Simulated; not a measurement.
Run report: GeSi₃, single-point calculation

GeSi₃ (P6/mmm, 4 atoms in the cell), set up with DFT, PBE, plane waves, PAW.

The structure was made by a generator, so it may or may not be a known phase. Figures and captions count atoms from 1; the log counts them from 0 in places.

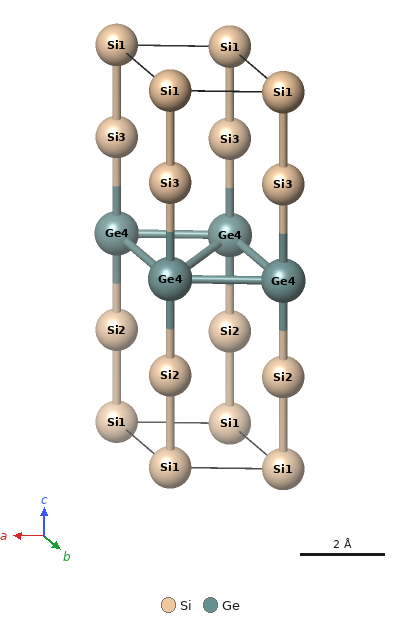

**Figure 1.** The structure as given in the input (ball-and-stick view of the cell of the calculation, seen at an oblique angle; atoms are numbered from 1 in the order of the input).

The input:
```yaml
crystal:
  lattice:
    - [2.7103620577, 0.0, 0.0]
    - [-1.3551810288, 2.3472423954, 0.0]
    - [0.0, 0.0, 10.1507152904]
  atoms:
    - { symbol: Si, position: [0.0, 0.0, 0.0] }
    - { symbol: Si, position: [0.0, 0.0, 0.2443051364] }
    - { symbol: Si, position: [0.0, 0.0, 0.7556948636] }
    - { symbol: Ge, position: [0.0, 0.0, 0.5] }
basis:
  ecutwfc: "30 meV"
kpoints:
  mp_grid: { grid: [18, 18, 6] }
hamiltonian:
  xc: pbe
scf:
  occupations: { method: gaussian, width: 0.1 }
  max_iter: 60
output:
  forces: true
  eigenvalues: true
  stress: true
```

Machine: 1 thread of Intel Xeon @ 2.70GHz, 189 GiB of memory available, shared host.

Launched with:
```bash
dft run input.yaml --threads 1 --pin off --max-ram 2560MiB --backend cpu --events-out ev --progress --plain --runs-dir out
```

The program's output:
```
Error: inconsistent input (basis.ecutwfc, kpoints): the smallest per-k basis holds n_pw = 0 plane waves (k-point 1, counted from 0 among those solved) but the deck needs at least 14 band(s) per channel, and no run solves more bands than the smallest per-k basis has plane waves; raise basis.ecutwfc until the smallest per-k basis, which caps the automatic band count, holds at least 14 plane waves
```

Outcome:

| quantity | value |
| --- | --- |
| outcome | refused by the program |
| space group (tolerance 0.01 Å) | P6/mmm (191) |

What went wrong:

A setting was made wrong on purpose: a cutoff in the wrong unit (`basis.ecutwfc`). The program refused the input: “inconsistent input (basis.ecutwfc, kpoints): the smallest per-k basis holds n_pw = 0 plane waves (k-point 1, counted from 0 among those solved) but the deck needs at least 14 band(s) per channel, and no run solves more bands than the smallest per-k basis has plane waves …”

Run time: the run behind this (4 atoms in its input) lasted 0.08 s of wall time on one thread of Intel Xeon at 2.7 GHz. The machine was shared, so the time is rough. The program was a development build.
